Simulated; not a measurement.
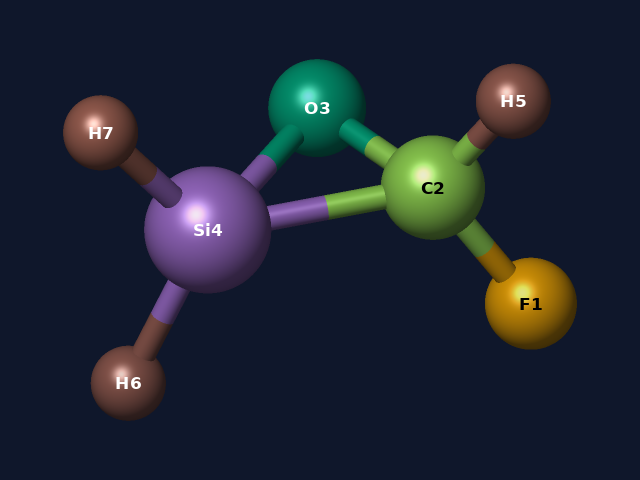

Numbered structure. Computed geometry: PBE-D4/def2-SVP optimisation. No frequency run is at hand to confirm it as a minimum.

Give these bond angles: F1–C2–O3, F1–C2–Si4, F1–C2–H5, O3–C2–Si4, O3–C2–H5, Si4–C2–H5, C2–O3–Si4, C2–Si4–O3, C2–Si4–H6, C2–Si4–H7, O3–Si4–H6, O3–Si4–H7, H6–Si4–H7.

```tsv
angle	degrees
F1–C2–O3	113.7
F1–C2–Si4	120.3
F1–C2–H5	109.4
O3–C2–Si4	62.6
O3–C2–H5	114.8
Si4–C2–H5	126.4
C2–O3–Si4	71.3
C2–Si4–O3	46.1
C2–Si4–H6	120.2
C2–Si4–H7	124.1
O3–Si4–H6	115.1
O3–Si4–H7	114.5
H6–Si4–H7	115.1
```

The run behind this (7 atoms in its input) took 11 s (wall time) on 2 threads of Arm Neoverse V1. The host was shared, so the time is rough. The program was a development build.
